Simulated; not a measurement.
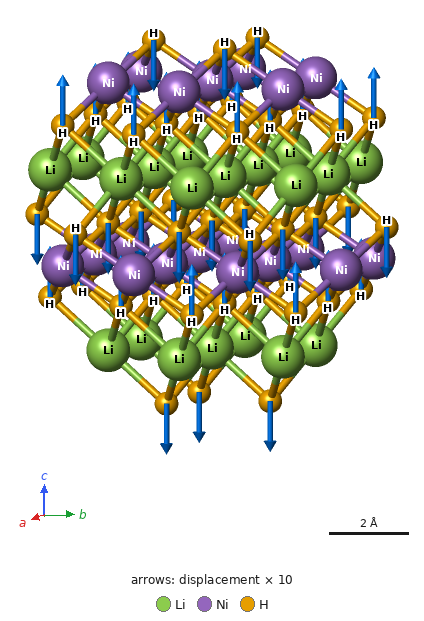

This is a relaxation of solid LiNiH2 (a generated structure, set up in R-3m). The starting structure is drawn; blue arrows show the displacements, 10 times their true length.

A ball-and-stick model of the atoms within 5.0 Å of the atom that moves most (axes of the conventional cell (3 times the calculation's cell)), seen slightly off an axis. Lengths and directions refer to the drawn axes.

The start is a swapped structure.

The calculation used an electronic-structure code, DFT, PAW plane waves, LDA, spin-orbit. Set-up: plane-wave cutoff 420 eV; k-point mesh 8 × 8 × 8; occupations fermi dirac; smearing width 0.0167 eV; spin-orbit; potentials kind: paw_fr; atoms relaxed in a fixed cell; force threshold 0.03 eV/Å; at most 80 steps.

**Atoms of which element are displaced furthest, and by how much?**

Hydrogen: up to 0.13 Å, against 0.00 Å for nickel.

**What happened in the run?**

After 2 accepted moves (3 points after the start) the energy has fallen by 18.0 meV per atom. The largest force component goes from 0.55 to 0.0085 eV/Å. 1 step only repeated the SCF at the same geometry. The largest moves, 0.13 Å, are those of H atoms. Ni and Li stay in place. The lattice vectors keep their values. Among the contacts that change: H–Li 2.027 → 2.113 Å, H–Ni 1.826 → 1.761 Å. Bond angles that change, for instance: Ni–H–Ni 94.6° → 99.4°, H–Ni–H 85.4° → 80.6°, H–Ni–H 94.6° → 99.4°. The space group stays R-3m (No. 166). The program noted that the starting moments weren't kept. The run took 2.1 min on 2 threads of Arm Neoverse V1, on a shared host, peak memory 0.6 GiB.
